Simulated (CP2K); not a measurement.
# 2-methoxypyridine: O 1s absorption

The O K edge of one free molecule of 2-methoxypyridine (C₆H₇NO), computed by linear-response time-dependent DFT in CP2K (PBE with 45 % exact exchange, aug-cc-pVDZ basis) at a relaxed geometry; the core level is corrected by the GW2X method. Each line is drawn as a Gaussian of 0.5 eV full width. The dashed line marks the ionisation threshold.

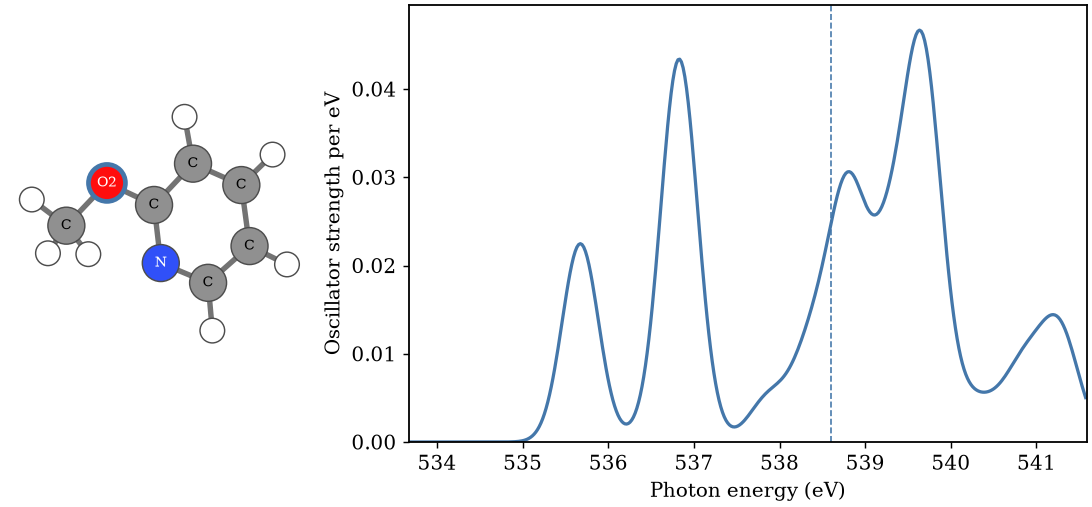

The first maximum lies at 535.7 eV, 2.9 eV below the threshold at 538.6 eV. Measured lines are widened by vibrations, which aren't included, and lines and thresholds may lie up to about 3 eV away. Lines above the threshold stand for a continuum and depend on the basis set.

Measured cost: 57 s on 2 threads of AMD EPYC 7B13 (Zen 3), shared host (CP2K, core-level spectrum, PBEh(45%), all-electron, C6H7NO, 15 atoms, basis aug-cc-pVDZ).
